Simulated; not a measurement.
**Run report: C2H6B2, molecular dynamics (part 1 of 6)**

- system: C2H6B2
- method: RKS PBE-D4/STO-3G

It belongs to a series of runs on one base structure; here: dynamics from the start.

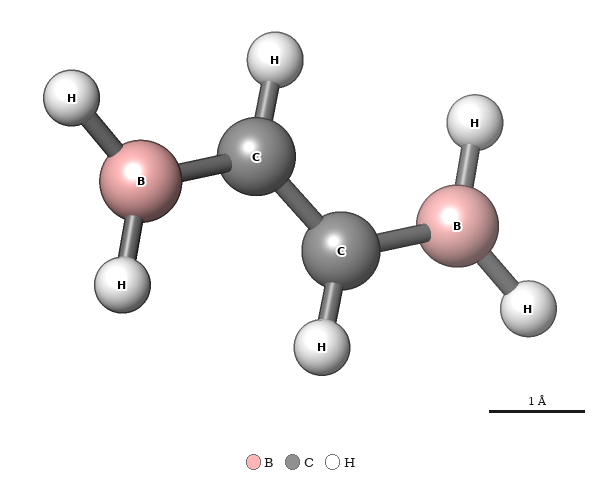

*The starting structure (ball-and-stick view, seen at a tilt).*

Bond lengths as drawn: B–C 1.55 Å, B–H 1.18 Å, C–C 1.38 Å and C–H 1.11 Å.

## Input
```yaml
crystal:
  periodic: [false, false, false]
  atoms:
    - { symbol: B, position_ang: [-1.168467, 1.604382, -0.283226] }
    - { symbol: C, position_ang: [0.004428, 0.675333, 0.130038] }
    - { symbol: C, position_ang: [0.019028, -0.682082, -0.140438] }
    - { symbol: B, position_ang: [1.183461, -1.615639, 0.28676] }
    - { symbol: H, position_ang: [-2.087013, 1.147229, -0.867653] }
    - { symbol: H, position_ang: [-1.153749, 2.755106, -0.019632] }
    - { symbol: H, position_ang: [0.883493, 1.081716, 0.672777] }
    - { symbol: H, position_ang: [-0.860233, -1.087576, -0.683544] }
    - { symbol: H, position_ang: [1.150685, -2.77245, 0.053016] }
    - { symbol: H, position_ang: [2.111466, -1.157119, 0.854903] }
basis:
  gaussian: { orbitals: STO-3G }
hamiltonian:
  xc: pbe
  dispersion: d4
md:
  timestep: 0.25
  n_steps: 300
  ensemble: nvt_langevin
  temperature: 700.0
  initial_velocities: maxwell_boltzmann
  seed: 564634
  friction: 0.02
  temperature_schedule:
    - { n_steps: 75, end_temperature: 700.0 }
    - { n_steps: 225, end_temperature: 1400.0 }
scf:
  lower_state_search: "off"
```

Machine: 1 thread of Arm Neoverse V2, 24 GiB of memory available, shared host.

Launch command:
```bash
dft run input.yaml --threads 1 --pin off --max-ram 2048MiB --backend cpu --events-out ev --progress --plain --runs-dir out
```

## The program's output
```
Engine: dft, aarch64-unknown-linux-gnu
Functional definition: PBE
  parameter kappa = 0.804
  parameter beta = 0.06672455060314922
  exchange = pbe_x(kappa = kappa, mu = beta*pi^2/3)
  correlation = pbe_c(beta = beta)
these checks for a lower state are left out or cut short: stability, starts, cluster_reference, orbital_swaps, neighbouring_geometries, increment
387 factors; integrals over basis functions are off by at most 2.5e-5 eV
mean field evaluation 1: about -3474.0927 eV, gradient 8.4e0 eV
mean field evaluation 2: about -3474.1973 eV, gradient 5.8e0 eV
mean field evaluation 4: about -3474.3144 eV, gradient 3.1e-1 eV
mean field evaluation 8: about -3474.1765 eV, gradient 3.2e-3 eV
mean field -3474.17647873 eV, -127.6736307118 hartree, gradient 7.8e-6 eV, S^2 0.000000; 0 other end points of the search recorded, 0 dependent functions left out
the calculation of the forces begins
reference -3474.17650015 eV, -127.6736314990 hartree; 14, 14 occupied and 12, 12 virtual orbitals, 387 factors
md step     0: t =     0.00 fs  T =   630.0 K (target 700.0 K)  F+E_penalty+E_count = -3474.32818314 eV  E_kin = 0.814338 eV  (11 SCF iters)
these checks for a lower state are left out or cut short: stability, starts, cluster_reference, orbital_swaps, neighbouring_geometries, increment
387 factors; integrals over basis functions are off by at most 2.6e-5 eV
mean field evaluation 16: about -3474.1726 eV, gradient 6.0e-4 eV
mean field -3474.17262679 eV, -127.6734891557 hartree, gradient 8.9e-7 eV, S^2 0.000000; 0 other end points of the search recorded, 0 dependent functions left out
the calculation of the forces begins
reference -3474.17264824 eV, -127.6734899440 hartree; 14, 14 occupied and 12, 12 virtual orbitals, 387 factors
md step     1: t =     0.25 fs  T =   649.0 K (target 700.0 K)  F+E_penalty+E_count = -3474.32423255 eV  E_kin = 0.838922 eV  (13 SCF iters)
[... from here on the SCF iterations and repeated set-up lines of each step are left out, up to the last step ...]
md step     2: t =     0.50 fs  T =   642.8 K (target 700.0 K)  F+E_penalty+E_count = -3474.31224317 eV  E_kin = 0.830821 eV  (13 SCF iters)
md step     3: t =     0.75 fs  T =   630.1 K (target 700.0 K)  F+E_penalty+E_count = -3474.29294496 eV  E_kin = 0.814476 eV  (13 SCF iters)
md step     4: t =     1.00 fs  T =   570.9 K (target 700.0 K)  F+E_penalty+E_count = -3474.26845716 eV  E_kin = 0.737991 eV  (13 SCF iters)
md step     5: t =     1.25 fs  T =   510.6 K (target 700.0 K)  F+E_penalty+E_count = -3474.24013034 eV  E_kin = 0.660060 eV  (13 SCF iters)
md step     6: t =     1.50 fs  T =   496.3 K (target 700.0 K)  F+E_penalty+E_count = -3474.20970883 eV  E_kin = 0.641502 eV  (13 SCF iters)
md step     7: t =     1.75 fs  T =   479.7 K (target 700.0 K)  F+E_penalty+E_count = -3474.17829676 eV  E_kin = 0.619998 eV  (13 SCF iters)
md step     8: t =     2.00 fs  T =   498.7 K (target 700.0 K)  F+E_penalty+E_count = -3474.14849216 eV  E_kin = 0.644604 eV  (13 SCF iters)
md step     9: t =     2.25 fs  T =   484.2 K (target 700.0 K)  F+E_penalty+E_count = -3474.12517892 eV  E_kin = 0.625859 eV  (13 SCF iters)
md step    10: t =     2.50 fs  T =   479.3 K (target 700.0 K)  F+E_penalty+E_count = -3474.10890590 eV  E_kin = 0.619515 eV  (13 SCF iters)
md step    11: t =     2.75 fs  T =   483.6 K (target 700.0 K)  F+E_penalty+E_count = -3474.09583166 eV  E_kin = 0.625068 eV  (12 SCF iters)
md step    12: t =     3.00 fs  T =   459.6 K (target 700.0 K)  F+E_penalty+E_count = -3474.08439023 eV  E_kin = 0.594143 eV  (12 SCF iters)
md step    13: t =     3.25 fs  T =   467.9 K (target 700.0 K)  F+E_penalty+E_count = -3474.07710709 eV  E_kin = 0.604802 eV  (13 SCF iters)
md step    14: t =     3.50 fs  T =   483.2 K (target 700.0 K)  F+E_penalty+E_count = -3474.07287084 eV  E_kin = 0.624600 eV  (13 SCF iters)
md step    15: t =     3.75 fs  T =   506.9 K (target 700.0 K)  F+E_penalty+E_count = -3474.06942538 eV  E_kin = 0.655158 eV  (13 SCF iters)
md step    16: t =     4.00 fs  T =   477.6 K (target 700.0 K)  F+E_penalty+E_count = -3474.06588048 eV  E_kin = 0.617403 eV  (13 SCF iters)
md step    17: t =     4.25 fs  T =   452.9 K (target 700.0 K)  F+E_penalty+E_count = -3474.06017525 eV  E_kin = 0.585472 eV  (13 SCF iters)
md step    18: t =     4.50 fs  T =   488.7 K (target 700.0 K)  F+E_penalty+E_count = -3474.05299362 eV  E_kin = 0.631693 eV  (13 SCF iters)
md step    19: t =     4.75 fs  T =   488.2 K (target 700.0 K)  F+E_penalty+E_count = -3474.04362003 eV  E_kin = 0.631028 eV  (13 SCF iters)
md step    20: t =     5.00 fs  T =   459.1 K (target 700.0 K)  F+E_penalty+E_count = -3474.03163219 eV  E_kin = 0.593489 eV  (13 SCF iters)
md step    21: t =     5.25 fs  T =   467.9 K (target 700.0 K)  F+E_penalty+E_count = -3474.01778403 eV  E_kin = 0.604818 eV  (13 SCF iters)
md step    22: t =     5.50 fs  T =   464.3 K (target 700.0 K)  F+E_penalty+E_count = -3474.00138800 eV  E_kin = 0.600187 eV  (13 SCF iters)
md step    23: t =     5.75 fs  T =   480.5 K (target 700.0 K)  F+E_penalty+E_count = -3473.98263659 eV  E_kin = 0.621096 eV  (12 SCF iters)
md step    24: t =     6.00 fs  T =   486.0 K (target 700.0 K)  F+E_penalty+E_count = -3473.96187356 eV  E_kin = 0.628210 eV  (12 SCF iters)
md step    25: t =     6.25 fs  T =   497.9 K (target 700.0 K)  F+E_penalty+E_count = -3473.93971611 eV  E_kin = 0.643616 eV  (12 SCF iters)
md step    26: t =     6.50 fs  T =   516.2 K (target 700.0 K)  F+E_penalty+E_count = -3473.91671206 eV  E_kin = 0.667184 eV  (12 SCF iters)
md step    27: t =     6.75 fs  T =   473.3 K (target 700.0 K)  F+E_penalty+E_count = -3473.89637729 eV  E_kin = 0.611845 eV  (12 SCF iters)
md step    28: t =     7.00 fs  T =   483.0 K (target 700.0 K)  F+E_penalty+E_count = -3473.87935425 eV  E_kin = 0.624272 eV  (12 SCF iters)
md step    29: t =     7.25 fs  T =   467.4 K (target 700.0 K)  F+E_penalty+E_count = -3473.86437812 eV  E_kin = 0.604223 eV  (12 SCF iters)
md step    30: t =     7.50 fs  T =   450.6 K (target 700.0 K)  F+E_penalty+E_count = -3473.85275039 eV  E_kin = 0.582381 eV  (12 SCF iters)
md step    31: t =     7.75 fs  T =   446.0 K (target 700.0 K)  F+E_penalty+E_count = -3473.84538263 eV  E_kin = 0.576522 eV  (12 SCF iters)
md step    32: t =     8.00 fs  T =   443.1 K (target 700.0 K)  F+E_penalty+E_count = -3473.84493560 eV  E_kin = 0.572695 eV  (12 SCF iters)
md step    33: t =     8.25 fs  T =   453.2 K (target 700.0 K)  F+E_penalty+E_count = -3473.85166499 eV  E_kin = 0.585820 eV  (12 SCF iters)
md step    34: t =     8.50 fs  T =   464.0 K (target 700.0 K)  F+E_penalty+E_count = -3473.86443097 eV  E_kin = 0.599777 eV  (12 SCF iters)
md step    35: t =     8.75 fs  T =   491.7 K (target 700.0 K)  F+E_penalty+E_count = -3473.88252191 eV  E_kin = 0.635538 eV  (13 SCF iters)
md step    36: t =     9.00 fs  T =   522.5 K (target 700.0 K)  F+E_penalty+E_count = -3473.90344416 eV  E_kin = 0.675376 eV  (13 SCF iters)
md step    37: t =     9.25 fs  T =   536.2 K (target 700.0 K)  F+E_penalty+E_count = -3473.92548625 eV  E_kin = 0.693116 eV  (12 SCF iters)
md step    38: t =     9.50 fs  T =   550.7 K (target 700.0 K)  F+E_penalty+E_count = -3473.94923902 eV  E_kin = 0.711787 eV  (12 SCF iters)
md step    39: t =     9.75 fs  T =   558.8 K (target 700.0 K)  F+E_penalty+E_count = -3473.97302326 eV  E_kin = 0.722261 eV  (12 SCF iters)
md step    40: t =    10.00 fs  T =   576.5 K (target 700.0 K)  F+E_penalty+E_count = -3473.99481210 eV  E_kin = 0.745120 eV  (12 SCF iters)
md step    41: t =    10.25 fs  T =   593.0 K (target 700.0 K)  F+E_penalty+E_count = -3474.01353987 eV  E_kin = 0.766571 eV  (13 SCF iters)
md step    42: t =    10.50 fs  T =   602.5 K (target 700.0 K)  F+E_penalty+E_count = -3474.02875649 eV  E_kin = 0.778812 eV  (13 SCF iters)
md step    43: t =    10.75 fs  T =   610.5 K (target 700.0 K)  F+E_penalty+E_count = -3474.04083041 eV  E_kin = 0.789136 eV  (13 SCF iters)
md step    44: t =    11.00 fs  T =   634.8 K (target 700.0 K)  F+E_penalty+E_count = -3474.04938798 eV  E_kin = 0.820523 eV  (13 SCF iters)
md step    45: t =    11.25 fs  T =   627.1 K (target 700.0 K)  F+E_penalty+E_count = -3474.05445346 eV  E_kin = 0.810540 eV  (13 SCF iters)
md step    46: t =    11.50 fs  T =   625.6 K (target 700.0 K)  F+E_penalty+E_count = -3474.05539743 eV  E_kin = 0.808616 eV  (13 SCF iters)
md step    47: t =    11.75 fs  T =   587.5 K (target 700.0 K)  F+E_penalty+E_count = -3474.05176740 eV  E_kin = 0.759380 eV  (13 SCF iters)
md step    48: t =    12.00 fs  T =   557.5 K (target 700.0 K)  F+E_penalty+E_count = -3474.04609334 eV  E_kin = 0.720577 eV  (13 SCF iters)
md step    49: t =    12.25 fs  T =   545.3 K (target 700.0 K)  F+E_penalty+E_count = -3474.03762217 eV  E_kin = 0.704881 eV  (13 SCF iters)
md step    50: t =    12.50 fs  T =   490.7 K (target 700.0 K)  F+E_penalty+E_count = -3474.02514318 eV  E_kin = 0.634269 eV  (12 SCF iters)
md step    51: t =    12.75 fs  T =   469.4 K (target 700.0 K)  F+E_penalty+E_count = -3474.01051557 eV  E_kin = 0.606764 eV  (12 SCF iters)
md step    52: t =    13.00 fs  T =   442.3 K (target 700.0 K)  F+E_penalty+E_count = -3473.99463983 eV  E_kin = 0.571707 eV  (13 SCF iters)
md step    53: t =    13.25 fs  T =   429.8 K (target 700.0 K)  F+E_penalty+E_count = -3473.97786857 eV  E_kin = 0.555530 eV  (13 SCF iters)
md step    54: t =    13.50 fs  T =   470.5 K (target 700.0 K)  F+E_penalty+E_count = -3473.96168782 eV  E_kin = 0.608156 eV  (13 SCF iters)
md step    55: t =    13.75 fs  T =   458.2 K (target 700.0 K)  F+E_penalty+E_count = -3473.94736615 eV  E_kin = 0.592235 eV  (13 SCF iters)
md step    56: t =    14.00 fs  T =   486.9 K (target 700.0 K)  F+E_penalty+E_count = -3473.93385341 eV  E_kin = 0.629314 eV  (13 SCF iters)
md step    57: t =    14.25 fs  T =   497.3 K (target 700.0 K)  F+E_penalty+E_count = -3473.92084890 eV  E_kin = 0.642792 eV  (13 SCF iters)
md step    58: t =    14.50 fs  T =   468.1 K (target 700.0 K)  F+E_penalty+E_count = -3473.91014590 eV  E_kin = 0.605092 eV  (13 SCF iters)
md step    59: t =    14.75 fs  T =   460.6 K (target 700.0 K)  F+E_penalty+E_count = -3473.90147291 eV  E_kin = 0.595315 eV  (13 SCF iters)
md step    60: t =    15.00 fs  T =   449.3 K (target 700.0 K)  F+E_penalty+E_count = -3473.89396831 eV  E_kin = 0.580761 eV  (13 SCF iters)
md step    61: t =    15.25 fs  T =   463.6 K (target 700.0 K)  F+E_penalty+E_count = -3473.88870767 eV  E_kin = 0.599219 eV  (13 SCF iters)
md step    62: t =    15.50 fs  T =   480.3 K (target 700.0 K)  F+E_penalty+E_count = -3473.88814381 eV  E_kin = 0.620832 eV  (13 SCF iters)
md step    63: t =    15.75 fs  T =   467.3 K (target 700.0 K)  F+E_penalty+E_count = -3473.89194286 eV  E_kin = 0.604031 eV  (12 SCF iters)
md step    64: t =    16.00 fs  T =   462.5 K (target 700.0 K)  F+E_penalty+E_count = -3473.89630404 eV  E_kin = 0.597853 eV  (12 SCF iters)
md step    65: t =    16.25 fs  T =   451.9 K (target 700.0 K)  F+E_penalty+E_count = -3473.89945720 eV  E_kin = 0.584069 eV  (12 SCF iters)
md step    66: t =    16.50 fs  T =   469.7 K (target 700.0 K)  F+E_penalty+E_count = -3473.90171329 eV  E_kin = 0.607129 eV  (12 SCF iters)
md step    67: t =    16.75 fs  T =   467.2 K (target 700.0 K)  F+E_penalty+E_count = -3473.90407397 eV  E_kin = 0.603901 eV  (12 SCF iters)
md step    68: t =    17.00 fs  T =   466.5 K (target 700.0 K)  F+E_penalty+E_count = -3473.90767627 eV  E_kin = 0.603033 eV  (13 SCF iters)
md step    69: t =    17.25 fs  T =   499.9 K (target 700.0 K)  F+E_penalty+E_count = -3473.91313042 eV  E_kin = 0.646135 eV  (13 SCF iters)
md step    70: t =    17.50 fs  T =   495.6 K (target 700.0 K)  F+E_penalty+E_count = -3473.92002238 eV  E_kin = 0.640611 eV  (13 SCF iters)
md step    71: t =    17.75 fs  T =   535.1 K (target 700.0 K)  F+E_penalty+E_count = -3473.92624124 eV  E_kin = 0.691726 eV  (13 SCF iters)
md step    72: t =    18.00 fs  T =   556.4 K (target 700.0 K)  F+E_penalty+E_count = -3473.93055894 eV  E_kin = 0.719192 eV  (13 SCF iters)
md step    73: t =    18.25 fs  T =   546.7 K (target 700.0 K)  F+E_penalty+E_count = -3473.93355903 eV  E_kin = 0.706703 eV  (13 SCF iters)
md step    74: t =    18.50 fs  T =   563.1 K (target 700.0 K)  F+E_penalty+E_count = -3473.93548193 eV  E_kin = 0.727904 eV  (13 SCF iters)
md step    75: t =    18.75 fs  T =   568.7 K (target 700.0 K)  F+E_penalty+E_count = -3473.93557543 eV  E_kin = 0.735070 eV  (13 SCF iters)
md step    76: t =    19.00 fs  T =   556.1 K (target 701.6 K)  F+E_penalty+E_count = -3473.93539278 eV  E_kin = 0.718853 eV  (13 SCF iters)
md step    77: t =    19.25 fs  T =   532.9 K (target 704.7 K)  F+E_penalty+E_count = -3473.93473158 eV  E_kin = 0.688763 eV  (13 SCF iters)
md step    78: t =    19.50 fs  T =   539.7 K (target 707.8 K)  F+E_penalty+E_count = -3473.93193614 eV  E_kin = 0.697645 eV  (13 SCF iters)
md step    79: t =    19.75 fs  T =   511.2 K (target 710.9 K)  F+E_penalty+E_count = -3473.92647449 eV  E_kin = 0.660782 eV  (13 SCF iters)
md step    80: t =    20.00 fs  T =   553.9 K (target 714.0 K)  F+E_penalty+E_count = -3473.91722614 eV  E_kin = 0.715958 eV  (13 SCF iters)
md step    81: t =    20.25 fs  T =   552.3 K (target 717.1 K)  F+E_penalty+E_count = -3473.90632422 eV  E_kin = 0.713913 eV  (13 SCF iters)
md step    82: t =    20.50 fs  T =   541.1 K (target 720.2 K)  F+E_penalty+E_count = -3473.89592423 eV  E_kin = 0.699403 eV  (14 SCF iters)
md step    83: t =    20.75 fs  T =   548.2 K (target 723.3 K)  F+E_penalty+E_count = -3473.88698930 eV  E_kin = 0.708621 eV  (13 SCF iters)
md step    84: t =    21.00 fs  T =   483.7 K (target 726.4 K)  F+E_penalty+E_count = -3473.88378825 eV  E_kin = 0.625263 eV  (13 SCF iters)
md step    85: t =    21.25 fs  T =   468.4 K (target 729.6 K)  F+E_penalty+E_count = -3473.88719397 eV  E_kin = 0.605458 eV  (13 SCF iters)
md step    86: t =    21.50 fs  T =   492.8 K (target 732.7 K)  F+E_penalty+E_count = -3473.89527297 eV  E_kin = 0.637020 eV  (12 SCF iters)
md step    87: t =    21.75 fs  T =   492.2 K (target 735.8 K)  F+E_penalty+E_count = -3473.90767177 eV  E_kin = 0.636164 eV  (13 SCF iters)
md step    88: t =    22.00 fs  T =   502.4 K (target 738.9 K)  F+E_penalty+E_count = -3473.92139808 eV  E_kin = 0.649426 eV  (13 SCF iters)
md step    89: t =    22.25 fs  T =   499.9 K (target 742.0 K)  F+E_penalty+E_count = -3473.93518893 eV  E_kin = 0.646223 eV  (13 SCF iters)
md step    90: t =    22.50 fs  T =   516.9 K (target 745.1 K)  F+E_penalty+E_count = -3473.94790481 eV  E_kin = 0.668112 eV  (13 SCF iters)
md step    91: t =    22.75 fs  T =   524.9 K (target 748.2 K)  F+E_penalty+E_count = -3473.95836855 eV  E_kin = 0.678533 eV  (13 SCF iters)
md step    92: t =    23.00 fs  T =   518.3 K (target 751.3 K)  F+E_penalty+E_count = -3473.96600561 eV  E_kin = 0.670012 eV  (13 SCF iters)
md step    93: t =    23.25 fs  T =   495.7 K (target 754.4 K)  F+E_penalty+E_count = -3473.96988630 eV  E_kin = 0.640683 eV  (13 SCF iters)
md step    94: t =    23.50 fs  T =   546.3 K (target 757.6 K)  F+E_penalty+E_count = -3473.96850681 eV  E_kin = 0.706093 eV  (13 SCF iters)
md step    95: t =    23.75 fs  T =   585.4 K (target 760.7 K)  F+E_penalty+E_count = -3473.95971331 eV  E_kin = 0.756750 eV  (13 SCF iters)
md step    96: t =    24.00 fs  T =   511.8 K (target 763.8 K)  F+E_penalty+E_count = -3473.94320512 eV  E_kin = 0.661556 eV  (12 SCF iters)
md step    97: t =    24.25 fs  T =   493.2 K (target 766.9 K)  F+E_penalty+E_count = -3473.92046699 eV  E_kin = 0.637523 eV  (13 SCF iters)
md step    98: t =    24.50 fs  T =   429.2 K (target 770.0 K)  F+E_penalty+E_count = -3473.89214981 eV  E_kin = 0.554753 eV  (13 SCF iters)
md step    99: t =    24.75 fs  T =   381.7 K (target 773.1 K)  F+E_penalty+E_count = -3473.86246107 eV  E_kin = 0.493410 eV  (13 SCF iters)
md step   100: t =    25.00 fs  T =   328.0 K (target 776.2 K)  F+E_penalty+E_count = -3473.83515258 eV  E_kin = 0.424019 eV  (13 SCF iters)
md step   101: t =    25.25 fs  T =   316.3 K (target 779.3 K)  F+E_penalty+E_count = -3473.81110273 eV  E_kin = 0.408823 eV  (13 SCF iters)
md step   102: t =    25.50 fs  T =   299.4 K (target 782.4 K)  F+E_penalty+E_count = -3473.79083519 eV  E_kin = 0.387006 eV  (12 SCF iters)
md step   103: t =    25.75 fs  T =   297.5 K (target 785.6 K)  F+E_penalty+E_count = -3473.77527920 eV  E_kin = 0.384499 eV  (13 SCF iters)
md step   104: t =    26.00 fs  T =   321.0 K (target 788.7 K)  F+E_penalty+E_count = -3473.76626552 eV  E_kin = 0.414890 eV  (13 SCF iters)
md step   105: t =    26.25 fs  T =   353.2 K (target 791.8 K)  F+E_penalty+E_count = -3473.76607868 eV  E_kin = 0.456482 eV  (13 SCF iters)
md step   106: t =    26.50 fs  T =   350.5 K (target 794.9 K)  F+E_penalty+E_count = -3473.77274550 eV  E_kin = 0.452995 eV  (13 SCF iters)
md step   107: t =    26.75 fs  T =   360.9 K (target 798.0 K)  F+E_penalty+E_count = -3473.78201281 eV  E_kin = 0.466536 eV  (13 SCF iters)
md step   108: t =    27.00 fs  T =   397.9 K (target 801.1 K)  F+E_penalty+E_count = -3473.79334193 eV  E_kin = 0.514350 eV  (12 SCF iters)
md step   109: t =    27.25 fs  T =   402.4 K (target 804.2 K)  F+E_penalty+E_count = -3473.80568300 eV  E_kin = 0.520190 eV  (12 SCF iters)
md step   110: t =    27.50 fs  T =   417.7 K (target 807.3 K)  F+E_penalty+E_count = -3473.81637755 eV  E_kin = 0.539934 eV  (13 SCF iters)
md step   111: t =    27.75 fs  T =   413.7 K (target 810.4 K)  F+E_penalty+E_count = -3473.82418808 eV  E_kin = 0.534772 eV  (13 SCF iters)
```

Timing: the PBE-D4/STO-3G dynamics run behind this (10 atoms in its input) needed 3.7 min (wall time) on one thread of Arm Neoverse V2. The machine was shared with other jobs. The program was a development build.
